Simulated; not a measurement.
# NbN/ZnO/TaN, plane by plane

A film of ZnO between NbN and TaN, with empty space beyond the electrodes. The atoms were relaxed with PBE.

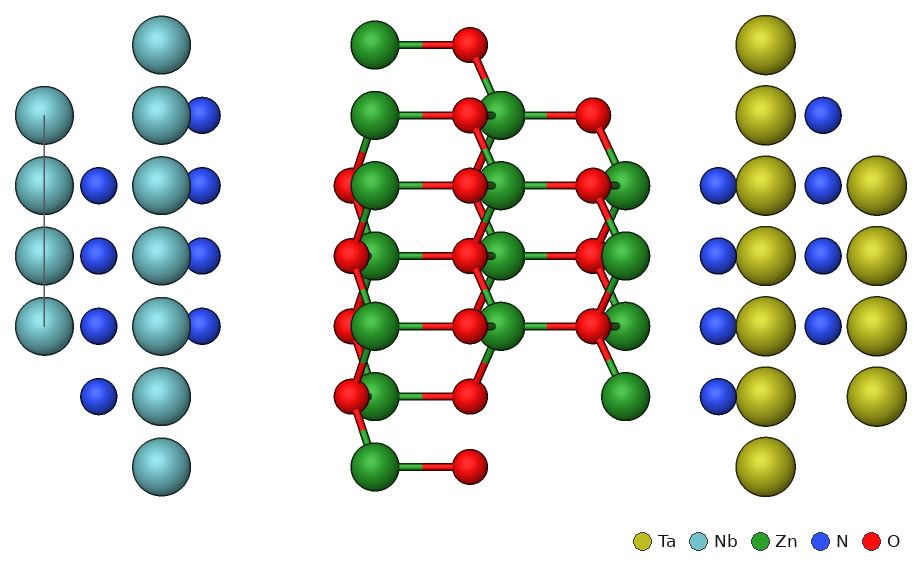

ZnO has the zinc-blende structure here. Left to right the picture shows four planes of NbN, six planes that each hold Zn or O, and four planes of TaN. From its first to its last plane the ZnO film measures 6.09 Å. Next to it the electrodes' nearest planes stand 3.32 Å away on the left and 2.06 Å on the right. To share one net in the plane, the materials are stretched (+) or compressed (−) along the interface: ZnO by −4.5 %.

```
plane  atoms  distance to the next (Å)
    1   1 Nb                      1.21
    2    1 N                      1.40
    3   1 Nb                      0.90
    4    1 N                      3.32
    5    1 O                      0.52
    6   1 Zn                      2.11
    7    1 O                      0.69
    8   1 Zn                      2.05
    9    1 O                      0.72
   10   1 Zn                      2.06
   11    1 N                      1.05
   12   1 Ta                      1.28
   13    1 N                      1.19
   14   1 Ta
```

The run (relaxation of atoms, PBE, Ta2Nb2Zn3N4O3, 14 atoms, k-mesh 8×8×1, cutoff 420 eV) took 76 s on 4 threads of Arm Neoverse V1, shared host.
